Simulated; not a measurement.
RaF2: single-point calculation

RaF2 (3 atoms in the cell), computed with DFT PBE, scalar-relativistic, plane waves, PAW, no spin polarisation.

It belongs to a series of runs on one base structure; here: volume 22.280 Å³/atom.

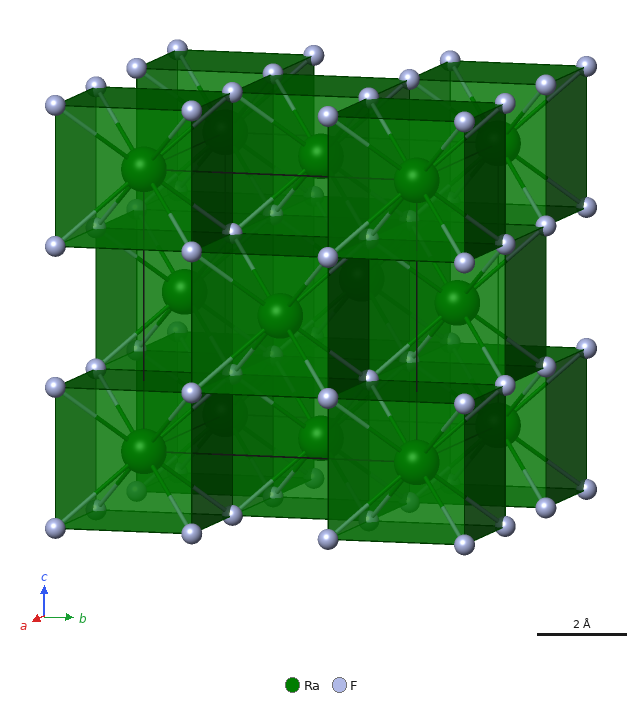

Fig. 1: The input geometry (polyhedral view of the cell 4 times as large as that of the calculation, set on its symmetry axes, seen slightly off an axis; polyhedra are completed across the faces of the cell).

Input:
```yaml
crystal:
  lattice:
    - [0.0, 3.2210978651, 3.2210978651]
    - [3.2210978651, 0.0, 3.2210978651]
    - [3.2210978651, 3.2210978651, 0.0]
  atoms:
    - { symbol: Ra, position: [0.0, 0.0, 0.0] }
    - { symbol: F, position: [0.25, 0.25, 0.25] }
    - { symbol: F, position: [0.75, 0.75, 0.75] }
basis:
  ecutwfc: 600
  ecutrho_ratio: 5
kpoints:
  mp_grid: { grid: [6, 6, 6] }
hamiltonian:
  xc: pbe
scf:
  occupations: { method: gaussian, width: 0.05 }
output:
  forces: true
  stress: true
  eigenvalues: true
```

Command:
```bash
dft run input.yaml --threads 4 --pin off --max-ram 8192MiB --backend cpu --events-out ev --progress --plain --runs-dir out
```

Log:
```
Engine: dft, aarch64-unknown-linux-gnu
Pseudopotentials: kind: paw
Pseudopotential: Ra, paw, valence charge 20, recommended cutoff 540 eV (normal), Ra.paw
Pseudopotential: F, paw, valence charge 7, recommended cutoff 420 eV (normal), F.paw
Functional definition: PBE
  parameter kappa = 0.804
  parameter beta = 0.06672455060314922
  exchange = pbe_x(kappa = kappa, mu = beta*pi^2/3)
  correlation = pbe_c(beta = beta)
Crystal: 3 atoms, lattice volume = 66.841 Å³
Basis set: ecut = 600 eV, 2229 PW (Γ), exchange–correlation on 90×90×90 points (8 copies of the dense FFT grid, shifted against one another)
Bands: 21, of which v1, the nominal top of the filled ones, is band 17 counted from 1 (16 counted from 0)
Symmetry: 48 space group operations
Space group: Fm-3m (ITA 225), of the structure as read, at distance tolerance 4.1e-5 Å
k-points: 16 of 216
Non-local potential: Ra, projectors of the file, l = 0: 3, l = 1: 3, l = 2: 3, l = 3: 3
Non-local potential: F, projectors of the file, l = 0: 2, l = 1: 2, l = 2: 1
PAW form: soft (Blöchl's): semilocal exchange-correlation on the pseudo side does not see the compensation charge
PAW one-centre angular grid: Ra, 590 points (default); XC on 64 Gauss nodes
PAW one-centre angular grid: F, 110 points (default); XC on 64 Gauss nodes
Initial density: superposition of atomic densities (chi_scale 0.1, normalization cell, long waves kept (reshape's long-wave potential 0.00 eV rms))
Initial wavefunctions: pseudopotential atomic-orbital guess
Functional: x = pbe(κ = 0.804, μ = 0.2195149727645171), c = pbe(β = 0.06672455060314922)
SCF iter   1: F=—  HF=-16988.533752 eV  |F-HF|=—  |Δ(HF+E_count)|=         —  Δρ=2.17e-1  dr2=3.02e1  ethr=3.10e-3  ⟨swp⟩=10.3  Hψ=2321  notcnv=0
preconditioner: auto → none  [insulator: Δε(μ)=2.363 eV  Ē_g=12.765 eV  σ=0.050 eV  W_gap=1.00  n_scr=14 (ndim 8)  ℏωp=21.3 eV  f_vac=0.032  D(μ)=0.00/eV (n_scr^D=0)  ε∞_Penn≈3.8]
SCF iter   2: F=—  HF=-16985.254335 eV  |F-HF|=—  |Δ(HF+E_count)|=    3.28e0  Δρ=1.84e-1  dr2=1.45e1  ethr=3.10e-3  ⟨swp⟩=6.6  Hψ=1161  notcnv=0
SCF iter   3: F=—  HF=-16980.781021 eV  |F-HF|=—  |Δ(HF+E_count)|=    4.47e0  Δρ=2.88e-2  dr2=5.17e-1  ethr=3.10e-3  ⟨swp⟩=4.2  Hψ=877  notcnv=0
SCF iter   4: F=—  HF=-16980.749003 eV  |F-HF|=—  |Δ(HF+E_count)|=   3.20e-2  Δρ=1.53e-2  dr2=1.09e-1  ethr=1.52e-3  ⟨swp⟩=2.7  Hψ=719  notcnv=0
SCF iter   5: F=—  HF=-16980.726931 eV  |F-HF|=—  |Δ(HF+E_count)|=   2.21e-2  Δρ=1.26e-3  dr2=9.11e-4  ethr=3.19e-4  ⟨swp⟩=3.9  Hψ=735  notcnv=0
SCF iter   6: F=—  HF=-16980.727684 eV  |F-HF|=—  |Δ(HF+E_count)|=   7.53e-4  Δρ=2.90e-4  dr2=3.19e-5  ethr=2.68e-6  ⟨swp⟩=2.0  Hψ=561  notcnv=0
SCF iter   7: F=—  HF=-16980.727735 eV  |F-HF|=—  |Δ(HF+E_count)|=   5.16e-5  Δρ=7.05e-5  dr2=3.43e-6  ethr=9.39e-8  ⟨swp⟩=2.2  Hψ=527  notcnv=0
SCF iter   8: F=—  HF=-16980.727735 eV  |F-HF|=—  |Δ(HF+E_count)|=   3.52e-7  Δρ=2.74e-5  dr2=5.08e-7  ethr=1.01e-8  ⟨swp⟩=2.2  Hψ=454  notcnv=0
SCF iter   9: F=-16980.727735 eV  HF=-16980.727735 eV  |F-HF|=1.10e-8  |Δ(HF+E_count)|=   1.21e-7  Δρ=4.14e-6  dr2=1.34e-8  ethr=2.94e-10  ⟨swp⟩=9.4  Hψ=2073  notcnv=0
SCF 1 converged in 9 iterations: F = -16980.727735 eV  dr2 = 1.34e-8
  greatest PAW one-centre occupation: 0.994 electrons in one spin orbital (limit 2), on the Ra atom at site 0 (counted from 0), in its partial waves of l = 2
SCF converged after 9 iterations
Free energy (F): -16980.727735 eV
Harris-Foulkes:  -16980.727735 eV  (|F-HF|=1.10e-8)
Internal energy: -16980.727735 eV  (E = F + TS)
E sigma→0 (E₀):  -16980.727735 eV
Fermi energy:    7.366322 eV
--- Per-component energies (eV) ---
  E_band       = -610.355588
  E_kinetic    = 739.411549
  E_local      = -4153.928910  (includes V_loc(G=0)·N_el)
  E_nonlocal   = 632.171584
  E_hartree    = 1563.805491
  E_xc         = -760.085448
  E_vxc        = -401.967603  (∫ρ·V_xc dr)
  E_paw        = -11829.069405  (= ΣΔE_a)
  E_vpaw       = -553.649783  (= ΣTr[D̂ρ^β])
  E_aug_tail   = 0.000388  (compensation charges beyond the density's cutoff)
  E_ewald      = -3173.032984
  E_smearing   = -0.000000  (= −TS)
  E_closure    = -0.000000  (closes the sum)
  Σ components = -16980.727735   (vs F -16980.727735, Δ=0.00e0)
--- Forces (eV/Å), atoms counted from 1 ---
  atom   1  Ra    -0.00000000     0.00000000     0.00000000
  atom   2  F      0.00000000    -0.00000000     0.00000000
  atom   3  F     -0.00000000     0.00000000     0.00000000
  max |Σ_I F_I| component: 9.25e-18 eV/Å
--- Stress (GPa, compression-positive) ---
        0.012326       0.000000       0.000000
        0.000000       0.012326       0.000000
       -0.000000      -0.000000       0.012326
  P = ⅓ Tr σ = 0.0123 GPa (0.123 kbar)
--- Band table (eV; the first three rows and the last of 16) ---
  k-point 0: bands = ["-54.3684", "-54.3684", "-54.3637", "-54.3637", "-54.3637", "-20.4944", "-14.5976", "-14.5289", "-2.0571", "-2.0571", "-2.0571", "3.0724", "3.0724", "3.0724", "4.2709", "4.2709", "4.2709", "10.3502", "14.0880", "14.0880", "16.0617"]
  k-point 1: bands = ["-54.3684", "-54.3684", "-54.3637", "-54.3637", "-54.3637", "-20.4735", "-14.6248", "-14.5463", "-2.1390", "-2.1077", "-2.1077", "3.1721", "3.1721", "3.3320", "4.0882", "4.2596", "4.2596", "10.9966", "13.9916", "13.9916", "15.6662"]
  k-point 2: bands = ["-54.3684", "-54.3684", "-54.3637", "-54.3637", "-54.3637", "-20.4308", "-14.6746", "-14.5869", "-2.2836", "-2.2039", "-2.2039", "3.3461", "3.3461", "3.7600", "3.8974", "4.2618", "4.2618", "12.2840", "13.8905", "13.8905", "14.6139"]
  k-point 15: bands = ["-54.3684", "-54.3683", "-54.3637", "-54.3637", "-54.3636", "-20.3803", "-14.7176", "-14.6484", "-2.5412", "-2.3920", "-2.1208", "3.1280", "4.0474", "4.0720", "4.1047", "4.1215", "4.1861", "11.8058", "14.0406", "14.7528", "15.2535"]
```

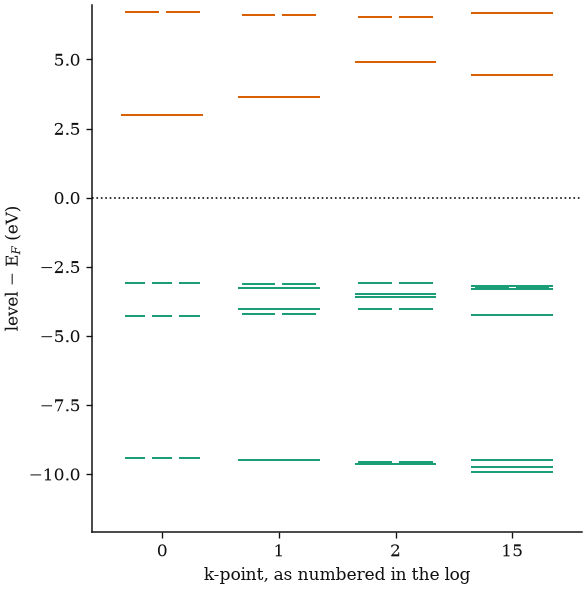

Fig. 2: Kohn–Sham levels near the Fermi level (dotted) at the few k-points that the log prints; levels within 0.02 eV of each other stand side by side. Among these points the highest filled and lowest empty levels are 6.08 eV apart; the gap on the full mesh, 5.97 eV, has an edge at a point that isn't printed.

Summary:

```json
{"quantity": "outcome", "value": "converged"}
{"quantity": "space group (tolerance 0.01 Å)", "value": "Fm-3m (225)"}
{"quantity": "electrons treated", "value": "34"}
{"quantity": "free energy", "value": "−16980.7277 eV"}
{"quantity": "Fermi energy", "value": "7.366 eV"}
{"quantity": "gap on the k-point mesh", "value": "5.97 eV"}
{"quantity": "pressure", "value": "0.01 GPa"}
{"quantity": "largest force (length of the vector)", "value": "under 0.001 eV/Å"}
{"quantity": "hardware", "value": "4 threads of Arm Neoverse V2, 24 GiB of memory available, shared host"}
{"quantity": "wall time", "value": "1.1 s (CPU time 3.6 s)"}
{"quantity": "peak memory", "value": "0.49 GiB"}
```

Remarks:

Spin–orbit coupling is left out, which matters for Ra.
